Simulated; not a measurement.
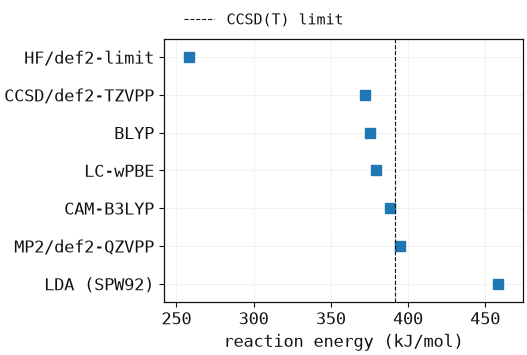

Electronic reaction energy of C₂H₇AlCl₂O (C[OH+][Al-]([CH3])([Cl])[Cl]) → CH₂ ([CH2]) [triplet] + CH₅AlCl₂O ([CH3][Al-]([OH2+])([Cl])[Cl]) (SMILES in brackets) at several levels (functionals in def2-TZVPP unless a basis is named), isolated molecules at PBE0-D4 triple-zeta geometries, minima by their frequencies, no zero-point or thermal terms. The line is frozen-core CCSD(T) at the basis limit (MP2 extrapolated from triple and quadruple zeta, plus CCSD(T) less MP2 in a smaller set). The distance of CCSD/def2-TZVPP and MP2/def2-QZVPP to the limit includes basis error. The limit lies 9.4 kJ/mol from CCSD(T)/def2-TZVPP, so the line itself is uncertain by a part of that.

### What range do the values span, the line included?

From 257.9 kJ/mol (HF/def2-limit) to 458.5 kJ/mol (LDA (SPW92)).

### What do zero-point energy and temperature add?

Zero-point change −30.3 kJ/mol; at 298.15 K and 1 bar the CCSD(T) limit plus thermal terms gives an enthalpy of reaction of 367.2 and a free energy of 319.7 kJ/mol (harmonic PBE0-D4 modes, ideal gas).

Note: one conformer of each flexible molecule; other spin states of the triplet species weren't compared here.
